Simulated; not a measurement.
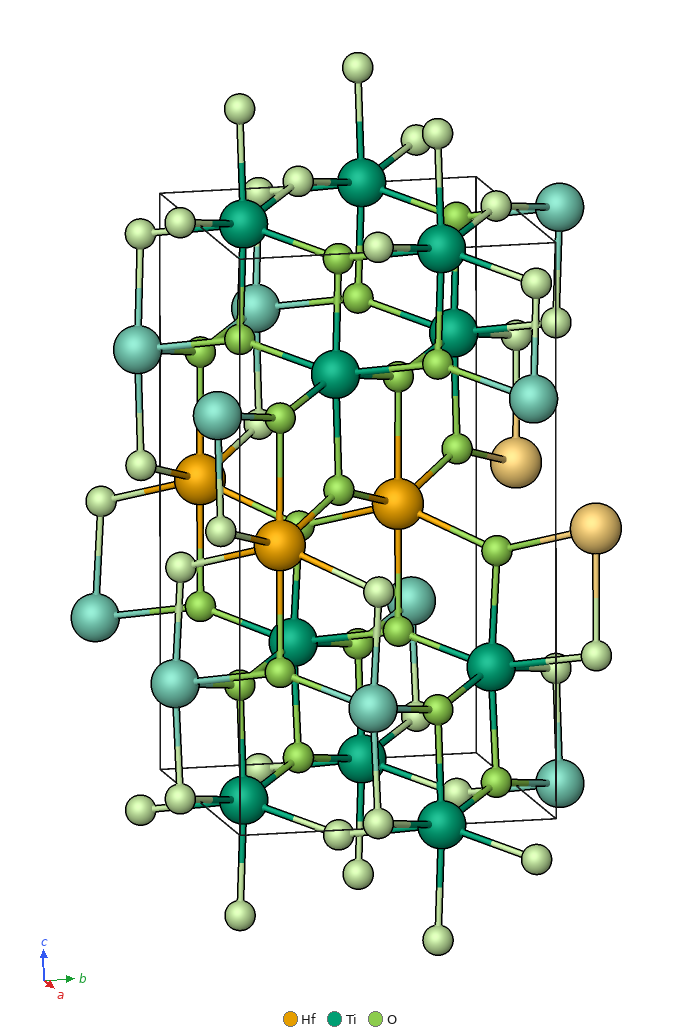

An orthographic ball-and-stick view of the structure, slightly off an axis. Thin lines show the conventional unit cell, with boundary atoms drawn in all their periodic places. Neighbours across the faces are drawn wherever a bond reaches them, in fainter colours.

HfTi₃O₈, space group C2 (No. 5), a = 5.476 Å, b = 5.477 Å, c = 9.896 Å, α = 90.00°, β = 90.09°, γ = 90.00°. Provenance: a structure type filled with these elements by a generator (whether the compound takes this form wasn't checked). Earlier steps of the study, as a rule a relaxation of our own, may have changed the cell and positions, so they can lie some per cent off the listed ones. The program was used for an electronic-structure calculation on it.

This one geometry was computed with an electronic-structure code (DFT, plane waves, PAW) at four levels of theory: PBE, r2SCAN, LDA and PBE+U (U_eff = 4.00 eV on Ti d).

### Which level gives the highest pressure at this volume, and what does that say about its equilibrium volume?

Highest: PBE+U (U_eff = 4.00 eV on Ti d) (2.1 GPa), which points to the largest equilibrium volume. Lowest, with the smallest volume: LDA (-11.0 GPa). Levels within 0.5 GPa of each other can't be told apart.

### How does the band gap change with the level of theory?

LDA: a gap of 2.15 eV, indirect; PBE: a gap of 2.24 eV, indirect; r2SCAN: a gap of 2.60 eV, indirect; PBE+U (U_eff = 4.00 eV on Ti d): a gap of 2.71 eV, indirect.

### Collect the results in a table.

| level | cutoff (eV) | k-mesh of the run's cell | gap (eV) | pressure (GPa) |
| --- | --- | --- | --- | --- |
| PBE | 420 | 8×8×4 | 2.24 | 0.0 |
| r2SCAN | 500 | 8×8×4 | 2.60 | -4.6 |
| LDA | 420 | 8×8×4 | 2.15 | -11.0 |
| PBE+U (U_eff = 4.00 eV on Ti d) | 420 | 8×8×4 | 2.71 | 2.1 |

Gaps are taken on the k-mesh, the band path or extra points of each run.

Wall times with 12 atoms in the input: LDA single point, 3.3 min; PBE single point, 3.5 min; PBE+U single point, 3.7 min; r2SCAN single point, 5 min. They ran on 4 threads of Intel Xeon at 2.5 GHz (Skylake/Cascade Lake). Launch command: `dft run input.yaml --threads 4 --pin off --max-ram 8192MiB --backend cpu --events-out ev --progress --plain --runs-dir out`. This isn't a like-for-like benchmark. The hosts were shared, and the program was a development build.
